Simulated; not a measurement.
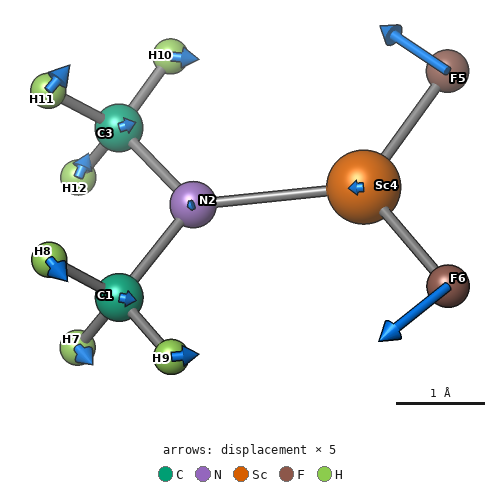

This is a relaxation of C$_{2}$H$_{6}$F$_{2}$NSc. The starting structure is drawn; blue arrows show the displacements, magnified 5 times. The two geometries are superimposed by the best rigid fit.

The picture is a ball-and-stick view, seen at a tilt.

The start comes from GFN2-xTB.

Method: RKS PBE0-D4/def2-TZVP. Settings: force threshold 0.005 eV/Å; at most 150 steps.

Which element moves most?

Answer. Fluorine: up to 0.23 Å, against 0.08 Å for hydrogen.

What happened in the run?

Answer. After 4 geometry steps the energy has fallen by 4.72 kcal/mol. Largest force component: 1.6 eV/Å at the start, 0.0033 eV/Å at the end. The largest moves after the best rigid fit, 0.23 Å, are those of F5 and F6. Largest moves by element: F 0.23 Å, H 0.08 Å, C 0.04 Å, Sc 0.04 Å, N 0.02 Å. Near-neighbour distances that change, for instance: Sc4–H10 3.077 → 2.994 Å, Sc4–H9 3.073 → 2.993 Å, Sc4–F5 1.784 → 1.857 Å, C1–N2 1.470 → 1.444 Å. Bond angles that change, for instance: F5–Sc4–F6 113.5° → 125.1°, N2–Sc4–F5 123.3° → 117.5°, C1–N2–C3 108.0° → 112.1°. Cost: 27 s on 4 threads of Arm Neoverse V2, with other jobs on the host.
